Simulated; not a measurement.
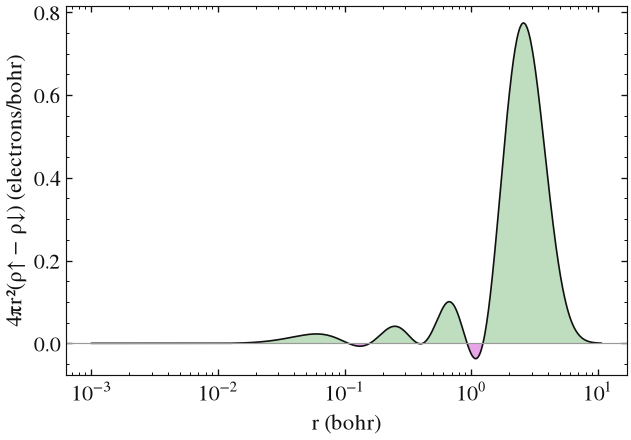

The neutral tin atom in the configuration [Kr] 4d10 5s2 5p2 (high spin). The calculation used the in-house radial solver at this level: scalar-relativistic Kohn-Sham, r2SCAN, spin-polarised, spherical densities, finite nucleus.

```
Z 50
configuration [Kr] 4d10 5s2 5p2
relativity scalar-relativistic
functional r2scan,r2scan
spin polarised
nucleus finite rms 4.6519 fm
c 137.035999084
```

The plot shows the radial spin density.

> What does the plot show?

The curve integrates to 2 unpaired electrons, held by 5p (+2). Its largest value, 0.774 electrons/bohr, lies near r = 2.6 bohr. Regions of the opposite sign hold 0.0079 electrons in all, from the polarisation of filled shells.

Run time: the run behind this needed 0.43 s of wall time on one thread (processor not recorded).
